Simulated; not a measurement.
# From PBEsol to G0W0: As (buckled honeycomb monolayer), part 2 of 2

Aim: the quasiparticle gap of As (buckled honeycomb monolayer), starting from PBEsol.

PBEsol, then G0W0 on it, plane waves, PAW. Known limits of the many-body steps: not at the basis limit; coarse mesh for a sheet; no spin-orbit coupling.

So far. Step 3 (Bands along the symmetry lines): The gap is indirect, with the least direct gap 0.61 eV higher.

## Step 4: One-shot GW

G0W0 replaces the xc potential by the self-energy, built once from these orbitals. Only a window of levels is corrected, while the sums run over the empty bands that the input names. This step takes PAW set soft_1 files.

This step: G0W0 on PBEsol, plane waves, PAW; PAW set soft_1.

The input, input.yaml:

```yaml
crystal:
  lattice:
    - [3.5443329079, 0.0, 0.0]
    - [-1.7721664539, 3.0694823377, 0.0]
    - [0.0, 0.0, 26.0]
  atoms:
    - { symbol: As, position: [0.3333333333, 0.6666666667, 0.4732851741] }
    - { symbol: As, position: [0.6666666667, 0.3333333333, 0.5267148259] }
  periodic: [true, true, false]
kpoints:
  mp_grid: { grid: [6, 6, 1] }
hamiltonian:
  xc: pbesol
  pseudopotentials: { kind: paw, paw: { folder: soft_1 }, xc_functional: pbe }
scf:
  occupations: { method: fixed }
  convergence: { dr2_threshold: 1.0e-10 }
gw:
  n_empty_bands: 548
  ecut_chi: 90.0
  qp_bands: [v2, c2]
  qp_kpoints: band_edges
  screening: { model: contour_deformation }
```

Run with:

```console
$ dft run input.yaml --threads 4 --pin off --max-ram 17510MiB --backend cpu --events-out ev --progress --plain --runs-dir out
```

Numbers of over 12 decimals in the logs are rounded to 6 here.

Log:

```text
[...]
Crystal: 2 atoms, lattice volume = 282.861 Å³
Basis set: ecut = 420 eV, 5469 PW (Γ)
Bands: 19, of which v1, the nominal top of the filled ones, is band 15 counted from 1 (14 counted from 0)
Symmetry: 12 space group operations
[...]
k-points: 7 of 36
[...]
SCF iter   8: F=-9625.833385 eV  HF=-9625.833385 eV  |F-HF|=1.02e-10  |Δ(HF+E_count)|=  3.06e-10  Δρ=1.35e-7  dr2=3.24e-11  ethr=1.00e-12  ⟨swp⟩=13.6  Hψ=833  notcnv=0
SCF 1 converged in 8 iterations: F = -9625.833385 eV  dr2 = 3.24e-11
[...]
G₀W₀ screening: q 1/7
[... further progress lines ...]
SCF converged after 8 iterations
Free energy (F): -9625.833385 eV
[...]
Internal energy: -9625.833385 eV  (E = F + TS)
E sigma→0 (E₀):  -9625.833385 eV
Fermi energy:    -5.283630 eV
[...]
--- Band table (eV; the first three rows and the last of 7) ---
  k-point 0: bands = [... 11 lower, -12.6499, -6.0557, -5.2836, -5.2836, -3.2011, -1.7437, -1.7437, -0.4671]
  k-point 1: bands = [... 11 lower, -12.5986, -7.6505, -5.9981, -5.8832, -3.0511, -1.0814, -1.0813, 0.0240]
  k-point 2: bands = [... 11 lower, -13.2922, -9.1974, -6.9286, -6.1755, -3.8040, -1.5289, -0.6991, 1.0814]
  k-point 6: bands = [... 11 lower, -15.4070, -9.9706, -7.4492, -7.4492, -3.5033, -0.7321, -0.7321, 2.7656]
--- G₀W₀: contour deformation, 7 samples at zero and on the imaginary axis and 2 off it, 36 q-points, 548 empty bands' worth ---
  eigenvalues of the whole cell's RPA ε∞ on this k-mesh (on a slab, of 1 + 4πα/V) = 1.1440, 3.9338, 3.9338; static W/v taken at q = 0 is 0.481962
  gw.qp_kpoints: band_edges: 7 of 7 stored k-points solved, in 1 pass; an edge of the gap read off the rows below is read off those points alone
    ik  band        ε_KS         Σx   Σc(E_QP)       V_xc       Z   E_QP_lin       E_QP  E_QP is
     0    14     -5.2836   -16.4578     0.7410   -15.2179  0.7331    -5.7891    -5.7824  root
     0    15     -5.2836   -16.4578     0.7410   -15.2179  0.7331    -5.7891    -5.7824  root
     0    16     -3.2011    -9.8956    -3.6557   -14.1911  0.7472    -2.5489    -2.5615  root
     0    17     -1.7437    -9.7799    -4.0518   -14.3917  0.7037    -1.1742    -1.1838  root
     1    14     -5.9981   -16.2700     0.9775   -14.7710  0.7270    -6.5280    -6.5196  root
     1    15     -5.8832   -14.0999     1.2919   -12.1198  0.7165    -6.5891    -6.5714  root
     1    16     -3.0511    -9.2108    -3.5463   -13.2882  0.7350    -2.5111    -2.5202  root
     1    17     -1.0813    -9.0194    -4.0519   -13.6022  0.7110    -0.5477    -0.5504  root
     2    14     -6.9286   -16.3361     1.3980   -14.3805  0.7148    -7.4979    -7.4862  root
     2    15     -6.1755   -15.3566     1.2753   -13.4788  0.7125    -6.7914    -6.7780  root
     2    16     -3.8040    -8.3034    -3.1863   -11.9082  0.7438    -3.3807    -3.3855  root
     2    17     -1.5289    -7.2148    -3.9619   -11.6004  0.7160    -1.0998    -1.1052  root
     3    14     -7.2829   -16.3916     1.5610   -14.2587  0.7112    -7.8660    -7.8548  root
     3    15     -7.0578   -15.1102     1.6042   -12.9037  0.6951    -7.6786    -7.6601  root
     3    16     -3.4185    -8.5491    -3.5007   -12.5132  0.7409    -2.9487    -2.9551  root
     3    17     -2.2890    -7.4459    -3.4994   -11.3213  0.7274    -1.9073    -1.9130  root
     4    14     -7.7098   -15.7704     1.5568   -13.6718  0.6995    -8.2560    -8.2515  root
     4    15     -5.8202   -15.0328     1.2284   -13.1642  0.7173    -6.4744    -6.4603  root
     4    16     -2.5647    -8.3504    -3.4607   -12.2514  0.7303    -2.1181    -2.1244  root
     4    17     -1.7967    -9.0256    -3.9786   -13.5393  0.7090    -1.2532    -1.2616  root
     5    14     -8.2406   -15.7114     2.1002   -13.0278  0.6884    -8.8439    -8.8241  root
     5    15     -6.6311   -15.5783     1.4719   -13.5053  0.7057    -7.2488    -7.2322  root
     5    16     -2.7354    -7.8907    -3.4666   -11.7818  0.7300    -2.3046    -2.3110  root
     5    17     -1.8135    -8.1038    -3.8662   -12.4306  0.7142    -1.3477    -1.3529  root
     6    14     -7.4492   -15.8656     1.8686   -13.4090  0.6878    -8.0589    -8.0372  root
     6    15     -7.4492   -15.8656     1.8686   -13.4090  0.6878    -8.0589    -8.0372  root
     6    16     -3.5033    -7.5574    -3.2972   -11.2726  0.7376    -3.0803    -3.0853  root
     6    17     -0.7321    -7.6822    -4.1788   -12.3189  0.6983    -0.2826    -0.2743  root
```

The job ended after 3.6 min (4 threads of Arm Neoverse V1, shared host; peak memory 3.1 GiB).

Numbers from this step:

- bands summed: 563
- plane waves in the screening matrix: 551
- q-points in the mesh: 36
- G0W0 gap on the mesh: 2.397 eV
- k of the valence top: 0, 0, 0
- k of the conduction bottom: 0, 0.3333, 0
- starting gap on the mesh: 1.480 eV
- Z at the valence top: 0.7331
- Z at the conduction bottom: 0.7438
- least direct G0W0 gap on the computed points: 3.221 eV

The gap on the mesh goes from 1.48 eV to 2.40 eV, a correction of +0.92 eV. Between the two edge states, bare exchange in place of the xc potential would open the gap by 4.84 eV, and correlation takes back 3.93 eV.

Limits: finite bands, cutoff and mesh; coarse mesh for a sheet; no spin-orbit coupling. v1 is the top filled band, c1 the lowest empty one. The levels before and after the correction (eV, zero at the valence-band top of each column):

```
           conduction bottom  valence top
Kohn-Sham               1.48         0.00
     G0W0               2.40         0.00
```

```
                    level  occupation  energy (eV)
Kohn-Sham         Γ v2-v1           2        0.000
Kohn-Sham            Γ c1           0        2.082
Kohn-Sham            Γ c2           0        3.540
Kohn-Sham  (0 0.333 0) v2           2       -1.645
Kohn-Sham  (0 0.333 0) v1           2       -0.892
Kohn-Sham  (0 0.333 0) c1           0        1.480
Kohn-Sham  (0 0.333 0) c2           0        3.755
     G0W0         Γ v2-v1           2        0.000
     G0W0            Γ c1           0        3.221
     G0W0            Γ c2           0        4.599
     G0W0  (0 0.333 0) v2           2       -1.704
     G0W0  (0 0.333 0) v1           2       -0.996
     G0W0  (0 0.333 0) c1           0        2.397
     G0W0  (0 0.333 0) c2           0        4.677
```

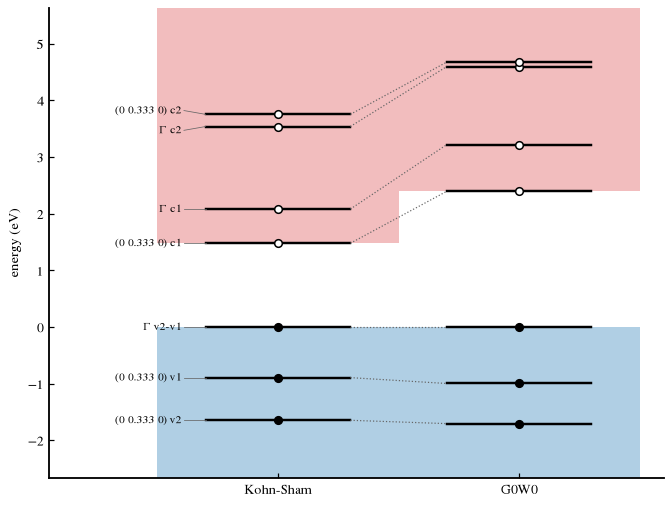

Levels before and after the correction. Shaded: valence and conduction bands. Filled marks are occupied levels, open marks empty ones.

The parts of the quasiparticle energy at the two band edges (eV; QP = start + Σx + Σc − Vxc):

```
 run               edge  start      Σx     Σc     Vxc     Z     QP
G0W0        valence top  -5.28  -16.46   0.74  -15.22  0.73  -5.78
G0W0  conduction bottom  -3.80   -8.30  -3.19  -11.91  0.74  -3.39
```

## Step 5: What spin-orbit coupling does to the gap

The many-body steps leave out spin-orbit coupling, so its effect is taken from a two-component run, with twice the bands.

This step: DFT, PBEsol with spin-orbit coupling, plane waves, PAW; PAW set soft_1.

The input, input.yaml:

```yaml
crystal:
  lattice:
    - [3.5443329079, 0.0, 0.0]
    - [-1.7721664539, 3.0694823377, 0.0]
    - [0.0, 0.0, 26.0]
  atoms:
    - { symbol: As, position: [0.3333333333, 0.6666666667, 0.4732851741] }
    - { symbol: As, position: [0.6666666667, 0.3333333333, 0.5267148259] }
  periodic: [true, true, false]
kpoints:
  mp_grid: { grid: [9, 9, 1] }
  band_path:
    path:
      - [0, 0, 0]
      - [0.5, 0, 0]
      - [0.3333333333333, 0.3333333333333, 0]
      - [0, 0, 0]
    npoints: 10
hamiltonian:
  xc: pbesol
  pseudopotentials: { kind: paw_fr, paw: { folder: soft_1 }, xc_functional: pbe }
scf:
  occupations: { method: fixed }
  n_extra_bands: 8
magnetization:
  noncollinear: true
  spin_orbit: true
output:
  eigenvalues: true
  forces: true
  stress: true
```

Log:

```text
[...]
non-collinear run that drives no moment, with spin-orbit: no starting moment large enough to seed its density (crystal.atoms[].spin), no starting occupations that ask for one, no magnetisation constraint and no magnetic field, so the semilocal B_xc is pinned to zero
Crystal: 2 atoms, lattice volume = 282.861 Å³
Basis set: ecut = 420 eV, 5469 PW (Γ), exchange–correlation on 48×48×360 points (8 copies of the dense FFT grid, shifted against one another)
Bands: 38, of which v1, the nominal top of the filled ones, is band 30 counted from 1 (29 counted from 0)
Symmetry: 12 space group operations + 12 with time reversal
[...]
k-points: 12 of 81
Projection manifold: j_resolved (fully-relativistic pseudo-atomic orbitals)
[...]
SCF iter   6: F=-9626.099412 eV  HF=-9626.099412 eV  |F-HF|=5.95e-8  |Δ(HF+E_count)|=   1.30e-6  Δρ=3.61e-6  dr2=8.46e-8  dr2_m=0.00e0 (ungated)  ethr=3.33e-10  |M|=0.00e0 ∫|m|=0.00e0 μB  |m|>n=0.0e0 m-floor=0.0e0 τ_xc=0.0e0  ⟨swp⟩=25.5  Hψ=2222  notcnv=0
SCF 1 converged in 6 iterations: F = -9626.099412 eV  dr2 = 8.46e-8
[...]
SCF converged after 6 iterations
Magnetization: |M| = 0.0000 μB,  M = (+0.0000, +0.0000, +0.0000) μB
Absolute magnetization: 0.0000 μB (∫|m|)
  site 0: m = (+0.0000, +0.0000, +0.0000) μB, |m| = 0.0000 μB  (R = 1.02 Å)
  site 1: m = (+0.0000, +0.0000, +0.0000) μB, |m| = 0.0000 μB  (R = 1.02 Å)
Free energy (F): -9626.099412 eV
[...]
Internal energy: -9626.099412 eV  (E = F + TS)
E sigma→0 (E₀):  -9626.099412 eV
Fermi energy:    -5.172975 eV
[...]
--- Forces (eV/Å), atoms counted from 1 ---
  atom   1  As    -0.00000000     0.00000000    -0.00038437
  atom   2  As     0.00000000     0.00000000     0.00038437
  max |Σ_I F_I| component: 4.34e-19 eV/Å
--- 2D stress c σ (N/m, compression-positive) ---
        0.015510      -0.000000       0.000000
       -0.000000       0.015510       0.000000
        0.000000       0.000000       0.000000
  P = ½ c Tr σ = 0.0155 N/m
--- Band table (eV; the first three rows and the last of 12) ---
  k-point 0: bands = [... 26 lower, -5.4001, -5.4001, -5.1730, -5.1730, -3.2235, -3.2235, -1.8772 (-1.8772°), -1.8772 (-1.8772°), ... 4 higher]
  k-point 1: bands = [... 26 lower, -5.9964, -5.9964, -5.6419, -5.6419, -2.6660, -2.6660, -1.6479 (-1.6479°), -1.6479 (-1.6479°), ... 4 higher]
  k-point 2: bands = [... 26 lower, -6.3839, -6.3839, -5.8308, -5.8308, -3.5046, -3.5046, -0.9391 (-0.9391°), -0.9391 (-0.9391°), ... 4 higher]
  k-point 11: bands = [... 26 lower, -7.5008, -7.5008, -7.4288, -7.4288, -3.5179, -3.5179, -0.7835, -0.7835, ... 4 higher]
  ° read free of the cell's end (the report's vacuum.weakly_bound_levels)
```

Run time: 20 s. Hardware: 4 threads; peak memory 1.1 GiB.

This step gave:

```
filled bands                    : 30
gap                             : 1.351 eV
valence top at                  : Γ
conduction bottom at            : k = (0.300, 0.000, 0.000)
least direct gap                : 1.949 eV
cell height                     : 26.00 Å
thickness between outer atoms   : 1.389 Å
ionisation potential (top face) : 5.173 eV
electron affinity (top face)    : 3.822 eV
```

The gap stands −0.12 eV against PBEsol.

With spin-orbit coupling the PBEsol gap goes from 1.476 eV to 1.351 eV, a change of −0.125 eV, read at the same corners and edge points and on the mesh. Added to the G0W0 gap, 2.393 eV (2.397 eV on the mesh, less 0.004 eV for edges off it), it gives 2.268 eV.

## Step 6: Outcome

```json
{
 "PBEsol gap": "1.48 eV, indirect",
 "G0W0 gap on the mesh": "2.40 eV, from k = Γ to k = (0.000, 0.333, 0.000)",
 "with the spin-orbit change": "2.27 eV",
 "GW settings": "6×6×1 mesh, 548 empty bands, screening to 90 eV, PAW set soft_1 files",
 "known limits": "not at the basis limit; coarse mesh for a sheet"
}
```

In words: The correction moves the gap on the mesh from 1.48 eV to 2.40 eV (+0.92 eV): the valence edge shifts by −0.50 eV and the conduction edge by +0.42 eV on the run's own scale; in a sheet such absolute shifts are far from their band limit. Z is 0.73 and 0.74 at the edges, as usual for well-defined quasiparticles. The GW step took 3.6 min, about 104 times the 2.1 s of the PBEsol step. The run is at finite bands, cutoff and mesh; with a second rung (563 bands and 90 eV gave 2.40 eV, 1022 bands and 135 eV 2.45 eV), a line in one over the bands estimates the limit at 2.52 eV on this mesh. The mesh in the plane is coarse for a sheet; gap and any exciton binding can still move on denser ones.

[Paths, hosts, dates, memory and timing lines, banners, echoed tables and standing remarks are left out of the program output.]

[Logs are printed without paths, hosts, clocks, repeated set-up lines and the standing remarks that a program may print on its own settings, such as how far it seeks lower states.]

[Runs of the session that timed out or met a known fault of the program may be left out.]

[Cells called generated may have been cut or substituted from an entry of the Crystallography Open Database or the Materials Project.]

[Hosts, paths, dates, database ids (printed as entryN), source tags and the programs' standing remarks are cut or masked in the printed files.]
